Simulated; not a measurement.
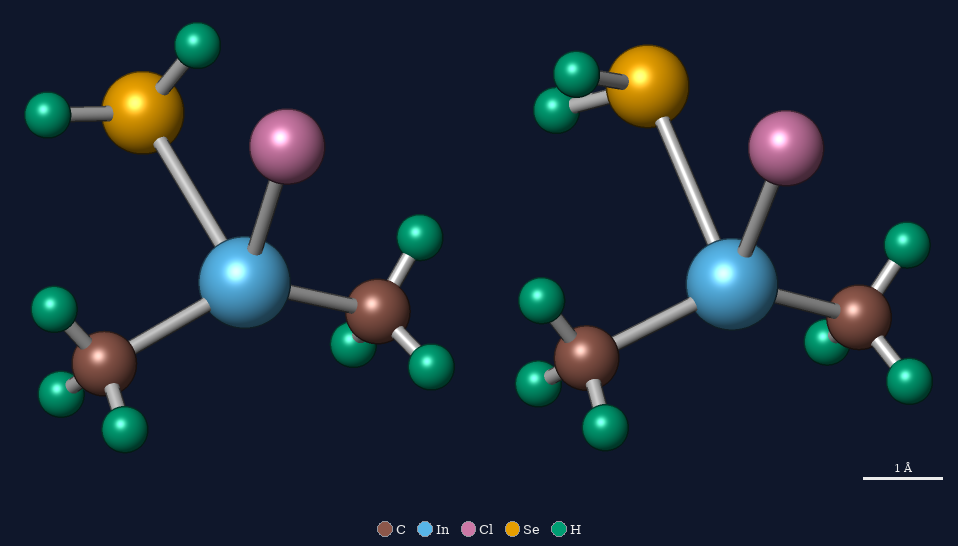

Two geometries of C2H8ClInSe, drawn at one scale. One is the start of a relaxation, the other its converged end. Style: ball-and-stick. Shown at a tilt.

Method: RKS PBE0-D4/def2-TZVP. (force threshold 0.005 eV/Å; at most 150 steps)

> Which geometry has the lower energy?

The left one is the relaxed one. The start comes from PBE-D4/def2-SVP. An H atom moves most after the best rigid fit: 1.47 Å. By element the largest moves are H 1.47 Å, Se 0.66 Å, Cl 0.26 Å, C 0.14 Å, In 0.12 Å. Near-neighbour distances that change, for instance: Cl–In 2.445 → 2.410 Å, C–In 2.172 → 2.143 Å, H–Se 1.493 → 1.468 Å, C–H 1.106 → 1.090 Å. Bond angles that change, for instance: In–Se–H 110.8° → 91.3°, Cl–In–Se 77.4° → 87.2°, In–Se–H 88.5° → 81.1°. Among other motions, groups turn about In–Se by about 75°. After 45 accepted moves (51 points after the start) the energy has fallen by 1.71 kcal/mol. Largest force component: 0.54 eV/Å at the start, 0.0014 eV/Å at the end. The line search rejected the trial steps at points 3, 18, 19, 35, 36, 42 of the run, counted from 0. The forces were under the threshold at step 20 (counted from 0), but the run went on from there.

The PBE0-D4/def2-TZVP relaxation behind this (13 atoms in its input) took 6.9 min (wall time) on 4 threads of Arm Neoverse V1. The command was `dft run in.yaml --threads 4 --pin off --events-out ev --progress --plain --max-ram 11315MiB`. The host was shared, so the time is rough. The program was a development build.
